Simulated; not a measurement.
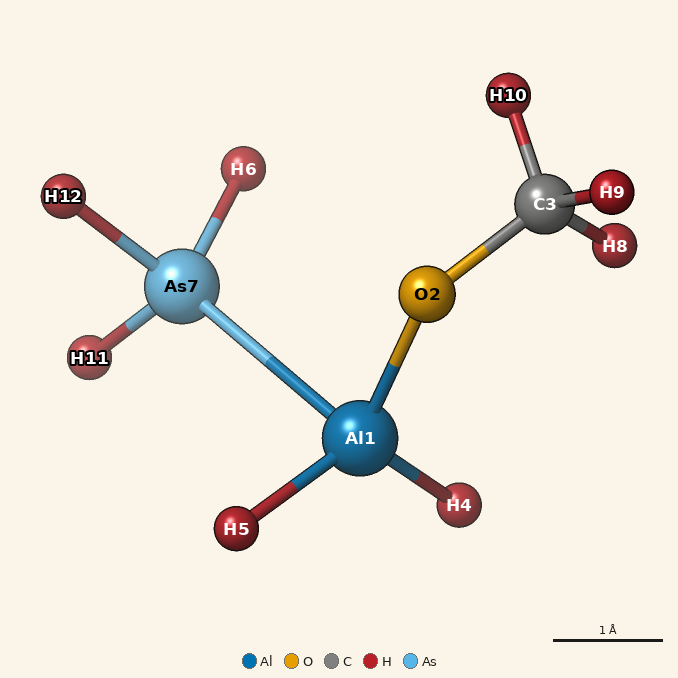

Orthographic view. Atoms fade into the background with distance from the viewer. The geometry was computed by an optimisation with PBE0-D4/def2-TZVP.

Give the geometry as a Z-matrix, atoms in numerical order, with these reference atoms: 2 to 1; 3 to 2, 1; 4 to 1, 2, 3; 5 to 1, 4, 2; 6 to 1, 5, 4; 7 to 6, 1, 5; 8 to 3, 2, 1; 9 to 3, 8, 2; 10 to 3, 9, 8; 11 to 7, 6, 1; 12 to 7, 6, 11.

```
Al 
O    1   1.710
C    2   1.393   1   130.5
H    1   1.595   2   117.7   3    13.8
H    1   1.587   4   122.5   2  -156.5
H    1   3.694   5   116.9   4   103.9
As   6   1.510   1    39.5   5    -5.6
H    3   1.100   2   112.8   1   -11.9
H    3   1.096   8   107.6   2   121.8
H    3   1.098   9   107.3   8  -115.5
H    7   1.510   6    96.7   1  -133.8
H    7   1.509   6    96.7  11   -97.7
```

The PBE0-D4/def2-TZVP run behind this (12 atoms in its input) took 1.9 min of wall time on 8 threads of Arm Neoverse V2. The host was shared, so the time is rough. The program was a development build.
